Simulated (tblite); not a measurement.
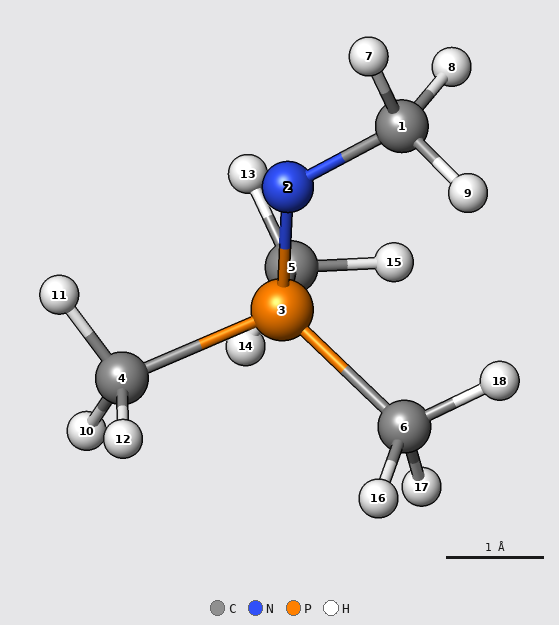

Figure 1. The structure as given in the input (ball-and-stick view, seen at a tilt; atoms are numbered from 1 in the order of the input). Bond lengths as drawn: C–H 1.10 to 1.13 Å, C–N 1.43 Å, C–P 1.79 to 1.83 Å and N–P 1.55 Å.

# Geometry relaxation, with input and output: C$_{4}$H$_{12}$NP (part 1 of 2)

System: C$_{4}$H$_{12}$NP.
Method: GFN2-xTB geometry optimisation, gas phase (tblite 0.8.0).

The input
```
{"job": {"kind": "relax", "xc": "GFN2-xTB", "basis": "xTB"}, "charge": 0, "multiplicity": 1}
C      2.241900     0.600300    -0.611800
N      0.894700     1.017500    -0.361500
P     -0.280300     0.106800     0.078700
C     -1.497700     1.206400     0.894400
C     -1.115400    -0.584200    -1.372900
C      0.144000    -1.272500     1.129900
H      2.848700     1.542300    -0.660800
H      2.379400     0.120700    -1.595300
H      2.689700     0.009700     0.220500
H     -2.537400     0.845500     0.781000
H     -1.374700     2.186800     0.392900
H     -1.210400     1.342300     1.953400
H     -1.099700     0.083500    -2.243300
H     -2.148300    -0.829000    -1.060700
H     -0.607900    -1.523000    -1.664100
H      0.138200    -1.015400     2.235100
H     -0.596500    -2.096500     1.036500
H      1.123000    -1.735100     0.836400
```

The first line tells a small driver script what to run in tblite; the rest is the geometry in Å.

Hardware: 1 CPU thread, shared host.

Launched with:
```bash
OMP_NUM_THREADS=1 python <driver script> task.json out
```

The program's output
```
step      E/eV     max force
  0    -546.71745    2.786
  1    -546.92064    1.232
  2    -546.98388    0.711
  3    -547.02012    0.645
  4    -547.05845    0.479
  5    -547.07157    0.239
  6    -547.07761    0.192
  7    -547.08439    0.183
  8    -547.09003    0.191
  9    -547.09429    0.152
 10    -547.09744    0.127
 11    -547.10036    0.133
 12    -547.10297    0.119
 13    -547.10533    0.125
 14    -547.10783    0.139
 15    -547.11095    0.155
 16    -547.11472    0.192
 17    -547.11859    0.170
 18    -547.12169    0.104
 19    -547.12375    0.114
 20    -547.12541    0.128
 21    -547.12733    0.124
 22    -547.12972    0.096
 23    -547.13241    0.110
 24    -547.13510    0.133
 25    -547.13801    0.156
 26    -547.14152    0.150
 27    -547.14541    0.112
 28    -547.14915    0.119
 29    -547.15235    0.125
 30    -547.15572    0.178
 31    -547.15980    0.201
 32    -547.16349    0.145
 33    -547.16582    0.099
 34    -547.16712    0.085
 35    -547.16837    0.084
 36    -547.16949    0.108
 37    -547.17067    0.073
 38    -547.17157    0.060
 39    -547.17235    0.062
 40    -547.17311    0.069
 41    -547.17438    0.066
 42    -547.17567    0.078
 43    -547.17682    0.068
 44    -547.17776    0.083
 45    -547.17853    0.071
 46    -547.17919    0.063
 47    -547.17970    0.064
 48    -547.18018    0.057
 49    -547.18059    0.047
 50    -547.18101    0.044
 51    -547.18127    0.029
 52    -547.18142    0.029
 53    -547.18154    0.023
 54    -547.18165    0.024
 55    -547.18174    0.020
 56    -547.18185    0.021
 57    -547.18202    0.031
 58    -547.18229    0.044
 59    -547.18264    0.044
 60    -547.18298    0.041
 61    -547.18323    0.037
 62    -547.18344    0.035
 63    -547.18365    0.036
 64    -547.18382    0.028
 65    -547.18392    0.028
 66    -547.18398    0.024
 67    -547.18405    0.022
 68    -547.18413    0.023
 69    -547.18420    0.016
 70    -547.18423    0.011
 71    -547.18425    0.011
 72    -547.18427    0.016
 73    -547.18431    0.019
 74    -547.18436    0.017
 75    -547.18441    0.016
 76    -547.18446    0.014
 77    -547.18451    0.020
 78    -547.18457    0.025
 79    -547.18464    0.023
 80    -547.18471    0.017
 81    -547.18475    0.015
 82    -547.18479    0.015
 83    -547.18483    0.016
 84    -547.18488    0.013
 85    -547.18490    0.011
 86    -547.18492    0.011
 87    -547.18494    0.011
 88    -547.18497    0.012
 89    -547.18499    0.011
 90    -547.18500    0.009
```

Trajectory as extended XYZ (Å, eV, eV/Å), 27 of the 91 frames kept, from step=0 to step=90
```
18
Properties=species:S:1:pos:R:3:forces:R:3 step=0 energy=-546.71745
C     2.2419    0.6003   -0.6118    0.9470   0.8600   0.1540
N     0.8947    1.0175   -0.3615    0.3990   0.6870   0.1480
P    -0.2803    0.1068    0.0787    0.5790   1.5370  -0.4490
C    -1.4977    1.2064    0.8944   -0.1060   0.2280   0.0370
C    -1.1154   -0.5842   -1.3729   -1.0760  -1.2730  -0.3140
C     0.1440   -1.2725    1.1299   -0.2270  -2.2090   1.6820
H     2.8487    1.5423   -0.6608   -0.3150  -0.5490   0.0380
H     2.3794    0.1207   -1.5953   -0.0300  -0.2150   0.3910
H     2.6897    0.0097    0.2205   -0.2330   0.0060  -0.6440
H    -2.5374    0.8455    0.7810    0.5460   0.2100   0.2260
H    -1.3747    2.1868    0.3929   -0.1050  -0.5690   0.1880
H    -1.2104    1.3423    1.9534   -0.2910  -0.1660  -0.4990
H    -1.0997    0.0835   -2.2433   -0.0300  -0.0070   0.5230
H    -2.1483   -0.8290   -1.0607    0.2930   0.0100  -0.5620
H    -0.6079   -1.5230   -1.6641   -0.2190   0.3500   0.0880
H     0.1382   -1.0154    2.2351    0.2870  -0.0070  -1.2640
H    -0.5965   -2.0965    1.0365    0.2550   0.3900  -0.0120
H     1.1230   -1.7351    0.8364   -0.6760   0.7160   0.2700
18
Properties=species:S:1:pos:R:3:forces:R:3 step=3 energy=-547.02012
C     2.2720    0.6256   -0.6120   -0.1250   0.1100  -0.0330
N     0.9217    1.0631   -0.3514    0.1220   0.2840   0.2400
P    -0.2560    0.1399    0.0680    0.0570  -0.1550  -0.0150
C    -1.4956    1.2116    0.8918    0.2440  -0.1700  -0.1470
C    -1.1442   -0.6192   -1.3794    0.1220   0.0680   0.2940
C     0.1306   -1.3277    1.1665   -0.2880   0.3580  -0.4520
H     2.8509    1.5360   -0.6603    0.3940   0.2670  -0.0490
H     2.3790    0.1108   -1.5721    0.0130  -0.1090   0.0490
H     2.6812    0.0074    0.1908    0.0540  -0.1140  -0.0790
H    -2.5153    0.8527    0.7921    0.0050  -0.0750   0.0420
H    -1.3808    2.1692    0.3979   -0.0440   0.1470  -0.0910
H    -1.2239    1.3342    1.9354   -0.0320  -0.0500   0.0780
H    -1.1046    0.0803   -2.2139   -0.0950   0.0340   0.1540
H    -2.1579   -0.8372   -1.0869   -0.3360  -0.1970  -0.2030
H    -0.6149   -1.5200   -1.6641   -0.0210  -0.2140  -0.0830
H     0.1548   -1.0131    2.1987    0.1290   0.0960   0.2100
H    -0.6042   -2.1014    1.0362   -0.2910  -0.3040   0.0200
H     1.0986   -1.7059    0.8512    0.0930   0.0230   0.0670
18
Properties=species:S:1:pos:R:3:forces:R:3 step=7 energy=-547.08439
C     2.2810    0.6518   -0.6125    0.0920  -0.0480   0.0160
N     0.9378    1.0976   -0.3108    0.0410  -0.0680   0.1060
P    -0.2436    0.1452    0.0613    0.0410   0.0830   0.0070
C    -1.4773    1.2056    0.8797   -0.0870   0.0880   0.0490
C    -1.1495   -0.6329   -1.3589   -0.0680  -0.0530  -0.1170
C     0.1008   -1.3180    1.1480    0.0620  -0.1240   0.1160
H     2.8987    1.5520   -0.6685    0.0150  -0.1100  -0.0270
H     2.3749    0.1041   -1.5611   -0.0850   0.1600   0.0230
H     2.6875    0.0001    0.1712    0.0720   0.0920  -0.0240
H    -2.4993    0.8402    0.7960    0.0690  -0.0830  -0.0530
H    -1.3875    2.1749    0.3907   -0.0120  -0.0340   0.0170
H    -1.2268    1.3235    1.9333    0.0650  -0.0170  -0.0590
H    -1.1189    0.0818   -2.1814   -0.0310   0.0040   0.0310
H    -2.1853   -0.8648   -1.1212    0.0460  -0.0700   0.0070
H    -0.6273   -1.5374   -1.6711   -0.0460   0.0100   0.0030
H     0.1677   -1.0038    2.1905   -0.0830   0.0410  -0.0740
H    -0.6291   -2.1200    1.0412    0.0300   0.1440   0.0280
H     1.0874   -1.6938    0.8620   -0.1220  -0.0150  -0.0470
18
Properties=species:S:1:pos:R:3:forces:R:3 step=10 energy=-547.09744
C     2.2900    0.6573   -0.6083    0.0000  -0.0390   0.0160
N     0.9491    1.0950   -0.2793    0.0650   0.0730   0.0120
P    -0.2450    0.1488    0.0621    0.0940  -0.0160  -0.0140
C    -1.4784    1.2114    0.8794    0.0490  -0.0740  -0.0430
C    -1.1552   -0.6399   -1.3605    0.0090   0.0240  -0.0040
C     0.0965   -1.3153    1.1487   -0.0240   0.0030   0.0180
H     2.9230    1.5451   -0.6763   -0.0890   0.0060   0.0200
H     2.3605    0.1241   -1.5624   -0.0540   0.0340  -0.0290
H     2.7051    0.0080    0.1677    0.1150  -0.0290   0.0030
H    -2.4880    0.8199    0.7874   -0.0080  -0.0080   0.0010
H    -1.3916    2.1782    0.3882   -0.0470  -0.0060   0.0300
H    -1.2153    1.3184    1.9296    0.0050   0.0260  -0.0230
H    -1.1294    0.0849   -2.1709   -0.0260   0.0050  -0.0760
H    -2.1871   -0.8857   -1.1301   -0.0330  -0.0170   0.0790
H    -0.6380   -1.5440   -1.6746    0.0570   0.0070  -0.0380
H     0.1580   -0.9941    2.1839   -0.0080   0.0660   0.0850
H    -0.6356   -2.1069    1.0479   -0.1250  -0.0240   0.0020
H     1.0727   -1.6990    0.8562    0.0210  -0.0340  -0.0390
18
Properties=species:S:1:pos:R:3:forces:R:3 step=14 energy=-547.10783
C     2.2994    0.6555   -0.6023    0.0260   0.0430  -0.0280
N     0.9684    1.1028   -0.2488   -0.0200  -0.0900   0.0430
P    -0.2314    0.1490    0.0587   -0.0520   0.0080  -0.0040
C    -1.4709    1.2025    0.8713   -0.0330   0.0320   0.0190
C    -1.1565   -0.6412   -1.3641    0.0480   0.0090  -0.0050
C     0.0874   -1.3150    1.1547   -0.0360   0.0040  -0.0190
H     2.9244    1.5453   -0.6779    0.0090   0.0740   0.0080
H     2.3377    0.1445   -1.5699    0.0210  -0.0480   0.0320
H     2.7440    0.0062    0.1618   -0.0110  -0.0250  -0.1010
H    -2.4779    0.8015    0.7814    0.0220  -0.0150   0.0240
H    -1.4058    2.1771    0.3922   -0.0150  -0.0300  -0.0310
H    -1.2054    1.3191    1.9201   -0.0080  -0.0220  -0.0100
H    -1.1457    0.0845   -2.1777   -0.0450  -0.0500   0.0050
H    -2.1861   -0.9021   -1.1183    0.1190   0.0540   0.0470
H    -0.6346   -1.5424   -1.6862    0.0270   0.0600  -0.0240
H     0.1498   -0.9754    2.1894    0.0370  -0.0450  -0.0860
H    -0.6642   -2.0945    1.0560    0.0040   0.0670   0.0410
H     1.0586   -1.7111    0.8481   -0.0920  -0.0240   0.0900
18
Properties=species:S:1:pos:R:3:forces:R:3 step=17 energy=-547.11859
C     2.3116    0.6614   -0.6014    0.0280  -0.0080  -0.0440
N     0.9869    1.0964   -0.2094    0.0540  -0.0460  -0.0030
P    -0.2250    0.1477    0.0540    0.0610   0.0910   0.0410
C    -1.4656    1.1939    0.8636   -0.1000   0.0870   0.0600
C    -1.1449   -0.6375   -1.3668    0.0100  -0.0110  -0.0750
C     0.0673   -1.3101    1.1550    0.0010  -0.0730   0.0320
H     2.9233    1.5643   -0.6768   -0.0110  -0.0750  -0.0310
H     2.3181    0.1545   -1.5747    0.0810   0.0630   0.0650
H     2.7871   -0.0044    0.1353   -0.0940   0.0860  -0.1120
H    -2.4660    0.7795    0.7814   -0.0430  -0.0430   0.0280
H    -1.4262    2.1709    0.3898    0.0190  -0.0020  -0.0790
H    -1.1971    1.3170    1.9096    0.0110  -0.0300   0.0320
H    -1.1733    0.0747   -2.1894   -0.0050   0.0620   0.0180
H    -2.1615   -0.9075   -1.0906    0.0280  -0.0160   0.0340
H    -0.6201   -1.5281   -1.7056    0.0560  -0.0330   0.0020
H     0.1500   -0.9626    2.1840    0.0000  -0.0050  -0.0260
H    -0.7017   -2.0715    1.0732   -0.0340   0.0000   0.0370
H     1.0284   -1.7324    0.8571   -0.0600  -0.0480   0.0220
18
Properties=species:S:1:pos:R:3:forces:R:3 step=21 energy=-547.12733
C     2.3249    0.6695   -0.6070   -0.0190   0.0190  -0.0160
N     1.0132    1.0904   -0.1682   -0.0580   0.0580  -0.0450
P    -0.2145    0.1547    0.0556   -0.0360  -0.0650  -0.0030
C    -1.4710    1.1945    0.8621    0.0520  -0.0580  -0.0270
C    -1.1304   -0.6350   -1.3760    0.0270   0.0180   0.0530
C     0.0438   -1.3128    1.1593   -0.0220   0.0030   0.0150
H     2.9293    1.5727   -0.6848    0.0520   0.0340  -0.0340
H     2.3130    0.1764   -1.5806    0.0280   0.0080  -0.1210
H     2.8192   -0.0040    0.0988    0.0090  -0.0340   0.0740
H    -2.4610    0.7496    0.7870    0.0120   0.0380   0.0360
H    -1.4450    2.1659    0.3738   -0.0240  -0.0340   0.0150
H    -1.1878    1.3122    1.9059   -0.0410   0.0490  -0.0150
H    -1.2011    0.0793   -2.1952    0.0350   0.0230   0.0510
H    -2.1325   -0.9214   -1.0616    0.0410  -0.0350  -0.0350
H    -0.5975   -1.5197   -1.7239    0.0190   0.0520   0.0120
H     0.1482   -0.9484    2.1793   -0.0110  -0.0150   0.0300
H    -0.7492   -2.0506    1.0982   -0.0310   0.0000   0.0290
H     0.9898   -1.7670    0.8656   -0.0340  -0.0620  -0.0210
18
Properties=species:S:1:pos:R:3:forces:R:3 step=24 energy=-547.13510
C     2.3267    0.6751   -0.6201    0.0420   0.0020  -0.0120
N     1.0150    1.0961   -0.1698   -0.0160  -0.0920  -0.0950
P    -0.2094    0.1529    0.0602    0.0280  -0.0110   0.0130
C    -1.4731    1.1894    0.8625    0.0170  -0.0190   0.0050
C    -1.1137   -0.6285   -1.3758   -0.0080  -0.0080   0.0460
C     0.0286   -1.3219    1.1676    0.0060   0.0060   0.0080
H     2.9361    1.5771   -0.6982   -0.0010   0.0160   0.0320
H     2.3315    0.1911   -1.6044   -0.0920   0.0290   0.0470
H     2.8196   -0.0032    0.0872   -0.0200   0.0300  -0.0270
H    -2.4655    0.7444    0.8039    0.0610   0.0100  -0.0210
H    -1.4559    2.1554    0.3601   -0.0160  -0.0590   0.0570
H    -1.1946    1.3201    1.9070    0.0030   0.0670  -0.0550
H    -1.2031    0.0950   -2.1872    0.0520  -0.0420   0.0880
H    -2.1059   -0.9330   -1.0492   -0.0010  -0.0360  -0.0710
H    -0.5713   -1.5061   -1.7285    0.0120   0.0860  -0.0210
H     0.1474   -0.9481    2.1853   -0.0010  -0.0650  -0.0380
H    -0.7827   -2.0453    1.1198    0.0310   0.0890   0.0240
H     0.9618   -1.8042    0.8680   -0.0960  -0.0010   0.0170
18
Properties=species:S:1:pos:R:3:forces:R:3 step=28 energy=-547.14915
C     2.3501    0.6949   -0.6442   -0.0550  -0.0070  -0.0020
N     1.0425    1.0834   -0.1533    0.0010   0.0180  -0.0100
P    -0.1854    0.1462    0.0705   -0.0260  -0.0020   0.0110
C    -1.4657    1.1706    0.8577   -0.0120   0.0710   0.0340
C    -1.0809   -0.6223   -1.3645   -0.0260  -0.0550  -0.0430
C    -0.0193   -1.3302    1.1854    0.0140  -0.0100   0.0290
H     2.9587    1.5997   -0.7164   -0.0920   0.0170   0.0670
H     2.3179    0.2454   -1.6420   -0.0020  -0.0420   0.0210
H     2.8599    0.0025    0.0342    0.0150  -0.0130  -0.0540
H    -2.4459    0.7024    0.8240    0.0090  -0.0920  -0.0290
H    -1.4981    2.1234    0.3409    0.0330   0.0700  -0.0810
H    -1.1897    1.3514    1.8915    0.0720   0.0200   0.0770
H    -1.2182    0.1160   -2.1509    0.0210   0.0640   0.0140
H    -2.0479   -0.9873   -1.0318   -0.0640  -0.0420  -0.0540
H    -0.5066   -1.4553   -1.7625    0.0680  -0.0270  -0.0270
H     0.1441   -0.9473    2.1897    0.0790  -0.0310   0.0830
H    -0.8818   -1.9899    1.1826   -0.0600   0.0630  -0.0380
H     0.8576   -1.8973    0.8774    0.0270  -0.0010   0.0030
18
Properties=species:S:1:pos:R:3:forces:R:3 step=31 energy=-547.15980
C     2.3584    0.7078   -0.6616   -0.0570  -0.0190   0.0170
N     1.0569    1.0714   -0.1502   -0.1330   0.0830   0.1250
P    -0.1735    0.1410    0.0813   -0.0900  -0.0260   0.0130
C    -1.4613    1.1700    0.8610    0.0460   0.0020  -0.0310
C    -1.0638   -0.6288   -1.3606    0.0360   0.0150  -0.0140
C    -0.0485   -1.3361    1.2044    0.0110   0.0270   0.0620
H     2.9574    1.6191   -0.7145   -0.0790   0.0310  -0.0030
H     2.3035    0.2759   -1.6615    0.0780  -0.0380  -0.1280
H     2.8862    0.0058   -0.0129    0.0420  -0.0880   0.0460
H    -2.4245    0.6595    0.8318    0.0870   0.0450   0.0570
H    -1.5206    2.1095    0.3171    0.0160  -0.0180  -0.0160
H    -1.1740    1.3808    1.8899   -0.0210  -0.0190  -0.0540
H    -1.2199    0.1394   -2.1151   -0.0210   0.0200  -0.0120
H    -2.0205   -1.0354   -1.0392    0.0450  -0.0250  -0.0920
H    -0.4509   -1.4199   -1.7912   -0.0290  -0.0030   0.0150
H     0.1574   -0.9593    2.2044    0.0630  -0.0390   0.0450
H    -0.9559   -1.9341    1.2198   -0.0040   0.0480  -0.0180
H     0.7849   -1.9600    0.8856    0.0090   0.0050  -0.0130
18
Properties=species:S:1:pos:R:3:forces:R:3 step=35 energy=-547.16837
C     2.3453    0.7061   -0.6698    0.0070  -0.0080   0.0090
N     1.0412    1.0736   -0.1586    0.0640  -0.0490   0.0250
P    -0.1789    0.1348    0.0918    0.0480  -0.0010  -0.0050
C    -1.4554    1.1732    0.8621   -0.0210  -0.0050  -0.0030
C    -1.0541   -0.6294   -1.3594    0.0060   0.0030  -0.0160
C    -0.0510   -1.3381    1.2209    0.0060   0.0000  -0.0040
H     2.9337    1.6259   -0.7107   -0.0270  -0.0220  -0.0110
H     2.3158    0.2791   -1.6798   -0.0340   0.0400   0.0560
H     2.8787    0.0000   -0.0222   -0.0510   0.0180  -0.0140
H    -2.4120    0.6569    0.8467   -0.0520   0.0160   0.0340
H    -1.5191    2.1023    0.3029    0.0110   0.0040  -0.0200
H    -1.1719    1.3973    1.8872    0.0340   0.0070  -0.0040
H    -1.2086    0.1567   -2.0967   -0.0070  -0.0120  -0.0230
H    -2.0101   -1.0573   -1.0689    0.0060  -0.0150  -0.0350
H    -0.4273   -1.4053   -1.7965   -0.0010   0.0080  -0.0100
H     0.1779   -0.9814    2.2241    0.0140  -0.0090  -0.0100
H    -0.9765   -1.9083    1.2294    0.0220   0.0060   0.0480
H     0.7635   -1.9800    0.8858   -0.0240   0.0200  -0.0170
18
Properties=species:S:1:pos:R:3:forces:R:3 step=38 energy=-547.17157
C     2.3508    0.7120   -0.6760    0.0100   0.0150   0.0050
N     1.0595    1.0617   -0.1298   -0.0270   0.0070   0.0180
P    -0.1690    0.1304    0.0978   -0.0210  -0.0160  -0.0270
C    -1.4518    1.1681    0.8572   -0.0150   0.0030   0.0220
C    -1.0375   -0.6273   -1.3608   -0.0090  -0.0300  -0.0410
C    -0.0719   -1.3392    1.2325   -0.0010  -0.0080   0.0160
H     2.9274    1.6372   -0.7160    0.0380   0.0160   0.0150
H     2.3037    0.3073   -1.6919   -0.0500  -0.0170  -0.0100
H     2.8984   -0.0017   -0.0532    0.0120  -0.0140   0.0150
H    -2.4001    0.6361    0.8628   -0.0480   0.0290   0.0200
H    -1.5352    2.0890    0.2872    0.0050  -0.0060  -0.0270
H    -1.1593    1.4105    1.8750    0.0340   0.0200   0.0200
H    -1.2219    0.1640   -2.0854    0.0180   0.0040  -0.0160
H    -1.9791   -1.0889   -1.0765   -0.0140   0.0030   0.0060
H    -0.3988   -1.3815   -1.8170    0.0390   0.0070  -0.0210
H     0.1879   -0.9864    2.2294    0.0240   0.0050  -0.0110
H    -1.0203   -1.8685    1.2642    0.0110  -0.0220   0.0390
H     0.7085   -2.0164    0.8888   -0.0070   0.0030  -0.0240
18
Properties=species:S:1:pos:R:3:forces:R:3 step=42 energy=-547.17567
C     2.3530    0.7218   -0.6845   -0.0520  -0.0090   0.0180
N     1.0719    1.0439   -0.0953   -0.0350   0.0250  -0.0090
P    -0.1662    0.1181    0.1033   -0.0230   0.0270   0.0430
C    -1.4514    1.1624    0.8573    0.0170   0.0040  -0.0120
C    -1.0140   -0.6311   -1.3737    0.0300   0.0220   0.0450
C    -0.0987   -1.3446    1.2526   -0.0010   0.0280  -0.0310
H     2.9222    1.6545   -0.7166   -0.0080  -0.0600   0.0200
H     2.2757    0.3404   -1.7087   -0.0100   0.0070   0.0290
H     2.9173   -0.0059   -0.0920    0.0250   0.0230  -0.0170
H    -2.3990    0.6276    0.8994    0.0210   0.0320   0.0180
H    -1.5519    2.0629    0.2568   -0.0030  -0.0050   0.0130
H    -1.1336    1.4394    1.8605   -0.0020   0.0060  -0.0410
H    -1.2270    0.1759   -2.0726    0.0090   0.0030  -0.0220
H    -1.9369   -1.1319   -1.0961   -0.0050  -0.0160  -0.0180
H    -0.3432   -1.3424   -1.8513    0.0070  -0.0200  -0.0160
H     0.2169   -0.9999    2.2357    0.0350   0.0350  -0.0180
H    -1.0711   -1.8195    1.3284   -0.0460  -0.0560   0.0280
H     0.6274   -2.0652    0.8852    0.0410  -0.0450  -0.0300
```

The GFN2-xTB geometry optimisation behind this (18 atoms in its input) took 0.55 s (wall time) on one thread of Arm Neoverse V1, with a peak memory of 0.18 GiB. The machine was shared with other jobs, which can slow a run.
